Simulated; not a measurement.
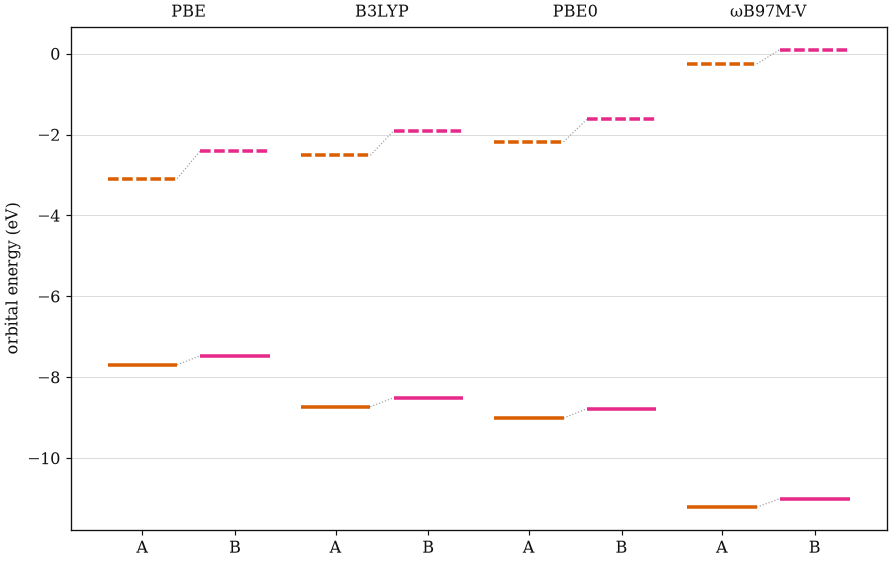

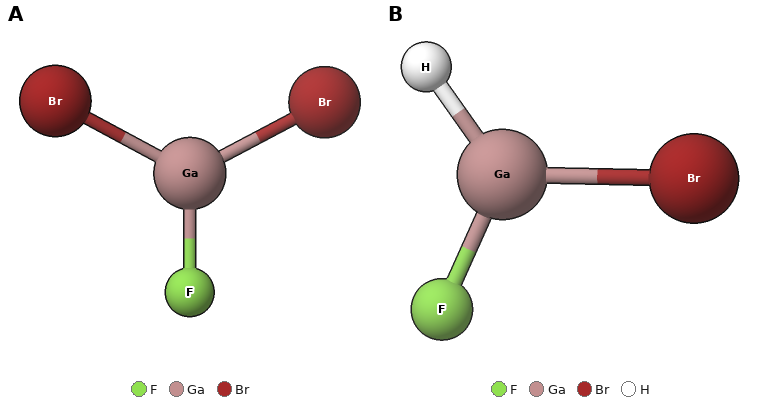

One change: A, GaBr₂F (SMILES [F][Ga]([Br])[Br]), becomes B, GaHBrF (SMILES [F][GaH][Br]). Br on Ga is replaced by H. HOMO (solid) and LUMO (dashed) computed in def2-TZVPP at PBE0-D4/def2-TZVP geometries, both minima by their frequencies, gas phase. Empty levels above zero depend strongly on the basis.

Q: What does the change do to HOMO and LUMO?

A: PBE: the HOMO rises by 0.22 eV, the LUMO rises by 0.69 eV, and the separation goes from 4.60 to 5.07 eV. B3LYP: the HOMO rises by 0.22 eV, the LUMO rises by 0.60 eV, and the separation goes from 6.22 to 6.60 eV. PBE0: the HOMO rises by 0.23 eV, the LUMO rises by 0.56 eV, and the separation goes from 6.83 to 7.16 eV. ωB97M-V: the HOMO rises by 0.21 eV, the LUMO rises by 0.35 eV, and the separation goes from 10.96 to 11.10 eV.

Q: Do the functionals agree on the effect?

A: They agree on the direction for both levels; the HOMO shift lies between 0.21 and 0.23 eV and the LUMO shift between 0.35 and 0.69 eV, while the separations themselves differ by up to 6.4 eV between functionals.
